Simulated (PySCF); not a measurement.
# One shape, several levels: CH2BrI (bromoiodomethane)

Wanted: a comparison of 6 runs (HF/STO-3G, BLYP/def2-SVP, CAM-B3LYP/def2-SVP, SVWN5/def2-SVP, revPBE/def2-SVP, SCS-MP2/def2-SVP) of CH2BrI (bromoiodomethane). The job is set up through a Python script.

The calculation is run with PySCF 2.14.0.

4 further runs of the same task are left out: 4 set aside as unsound or not needed.

**1. The molecule**

CH2BrI has 5 atoms, charge 0, and is taken as a singlet. SMILES: `BrCI`. The coordinates come from a PBE0-D4/def2-TZVP relaxation.

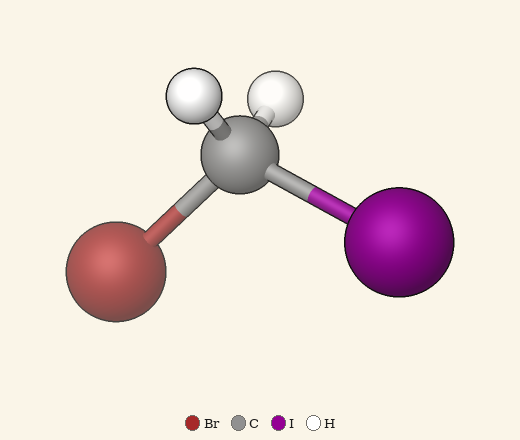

Viewed from a chosen angle; bromine red, carbon grey, iodine purple, hydrogen white.

**2. The energy at HF/STO-3G (run 1)**

Contents of calc.py:

```python
# BrCI
from pyscf import gto

system = gto.Mole()
system.atom = '''
Br    -3.415869    -0.172343     0.671420
C      0.052156     0.154202    -0.342418
I      2.691726    -1.472853     2.212113
H      0.487360     2.150886    -0.477912
H      0.278735    -0.798976    -2.141060
'''
system.verbose = 3
system.unit = 'bohr'
system.basis = 'sto-3g'
system.max_memory = 1860
system.build()

mf = system.RHF()
mf.conv_tol = 1e-10
mf.kernel()
if not mf.converged:
    mf = mf.newton().run(mf.mo_coeff, mf.mo_occ)

etot = mf.e_tot
print('E(%s) = %.9f' % ('HF', etot))
```

Command:

```console
OMP_NUM_THREADS=1 python calc.py
```

Standard output:

```text
converged SCF energy = -9433.9217053721
E(HF) = -9433.921705372
```

Wall time 1.3 s (1 thread of Arm Neoverse V1, shared host); peak memory 0.12 GiB.

**3. A single-point energy at BLYP/def2-SVP (core potential) (run 2)**

Contents of input.py:

```python
# BrCI
from pyscf import gto, dft

mol = gto.Mole()
mol.atom = '''
Br    -3.415869    -0.172343     0.671420
C      0.052156     0.154202    -0.342418
I      2.691726    -1.472853     2.212113
H      0.487360     2.150886    -0.477912
H      0.278735    -0.798976    -2.141060
'''
mol.unit = 'bohr'
mol.verbose = 3
mol.ecp = {'I': 'def2-svp'}
mol.basis = 'def2-svp'
mol.max_memory = 1860
mol.build()

mf = dft.RKS(mol)
mf.xc = 'blyp'
mf.conv_tol = 1e-10
mf.grids.level = 5
mf.kernel()
if not mf.converged:
    mf = mf.newton().run(mf.mo_coeff, mf.mo_occ)

energy = mf.e_tot
print('E = %.10f Eh' % energy)
```

Command:

```console
OMP_NUM_THREADS=1 python input.py
```

Standard output:

```text
converged SCF energy = -2910.75531191666
E = -2910.7553119167 Eh
```

It took 17 s on 1 thread of Arm Neoverse V1, shared host; peak memory 0.42 GiB.

Runs 3 to 4 aren't shown in full; the table further down has their settings and results.

**4. The energy at revPBE/def2-SVP (core potential) (run 5)**

Contents of start.xyz:

```xyz
5

Br    -1.807600    -0.091200     0.355300
C      0.027600     0.081600    -0.181200
I      1.424400    -0.779400     1.170600
H      0.257900     1.138200    -0.252900
H      0.147500    -0.422800    -1.133000
```

Contents of run.py:

```python
from pyscf import gto, dft

mol = gto.M(
    atom='start.xyz',
    basis='def2-svp',
    verbose=3,
    max_memory=1860,
    ecp={'I': 'def2-svp'},
    charge=0,
)

ks = dft.RKS(mol, xc='revpbe')
ks.conv_tol = 1e-10
ks.grids.level = 5
ks.kernel()
if not ks.converged:
    ks = ks.newton().run(ks.mo_coeff, ks.mo_occ)

e_final = ks.e_tot
print(f'total energy: {e_final:.8f} hartree')
```

Command:

```console
OMP_NUM_THREADS=1 python run.py
```

Standard output:

```text
converged SCF energy = -2910.62188313399
total energy: -2910.62188313 hartree
```

Run time: 17 s. Hardware: 1 thread of Arm Neoverse V1, shared host; peak memory 0.42 GiB.

**5. A single-point energy at SCS-MP2/def2-SVP (core potential) (run 6)**

Contents of job.py:

```python
from pyscf import gto, mp

system = gto.M(
    atom='''
Br    -3.415869    -0.172343     0.671420
C      0.052156     0.154202    -0.342418
I      2.691726    -1.472853     2.212113
H      0.487360     2.150886    -0.477912
H      0.278735    -0.798976    -2.141060
''',
    basis='def2-svp',
    verbose=3,
    unit='bohr',
    max_memory=1860,
    charge=0,
    ecp={'I': 'def2-svp'},
)

mf = system.RHF()
mf.conv_tol = 1e-10
mf.kernel()
if not mf.converged:
    mf = mf.newton().run(mf.mo_coeff, mf.mo_occ)

pt = mp.MP2(mf, frozen=14).run()
energy = mf.e_tot + 1.2 * pt.e_corr_os + pt.e_corr_ss / 3
print('E = %.10f Eh' % energy)
```

Command:

```console
OMP_NUM_THREADS=1 python job.py
```

Standard output:

```text
converged SCF energy = -2907.73878516618
E(RMP2) = -2908.23399144197  E_corr = -0.495206275785132
E(SCS-RMP2) = -2908.2077637679  E_corr = -0.468978601722204
E = -2908.2077637679 Eh
```

Run time: 2.3 s. Hardware: 1 thread of Arm Neoverse V1, shared host; peak memory 0.19 GiB.

**6. The series**

```csv
run,level,core potential,integration grid,energy (Eh),dipole moment (D) of the reference,HOMO energy (eV),LUMO energy (eV),wall time
1,HF/STO-3G,–,–,-9433.921705,1.59,-7.70,7.23,1.3 s
2,BLYP/def2-SVP (core potential),def2-svp,5,-2910.755312,1.21,-6.07,-2.07,17 s
3,CAM-B3LYP/def2-SVP (core potential),def2-svp,5,-2910.911525,1.30,-8.72,-0.20,28 s
4,SVWN5/def2-SVP (core potential),def2-svp,5,-2906.483111,1.28,-6.45,-2.41,9.6 s
5,revPBE/def2-SVP (core potential),def2-svp,5,-2910.621883,1.23,-6.27,-2.17,17 s
6,SCS-MP2/def2-SVP (core potential),def2-svp,–,-2908.207764,1.49,-10.10,2.16,2.3 s
```

**7. Summary of results**

| quantity | value |
| --- | --- |
| run 6: total energy | -2908.20776 Eh |
| run 6: dipole moment (Hartree–Fock density) | 1.49 D |
| run 6: HOMO energy (Hartree–Fock orbitals) | -10.10 eV |
| run 6: LUMO energy (Hartree–Fock orbitals) | 2.16 eV |
| run 6: HOMO–LUMO gap (Hartree–Fock orbitals) | 12.26 eV |
| run 6: correlation energy (14 core orbitals frozen) | -469.0 mEh |

**Reading.** Over runs 1, 2, 3, 4, 5 the dipole moment (its size) runs from 1.21 D (BLYP/def2-SVP) to 1.59 D (HF/STO-3G). The two ends differ in method and basis and core potential. Over runs 1, 2, 3, 4, 5 the HOMO–LUMO gap runs from 4.00 eV (BLYP/def2-SVP) to 14.94 eV (HF/STO-3G). Totals of different functionals can't be ranked against each other. Some runs of one species differ in core potentials or relativity; totals across that change don't compare. In run 1 the basis is minimal, so the values are rough. In run 1 relativity is left out where basis or elements ask for it. All runs together took 75 s, the longest 28 s.
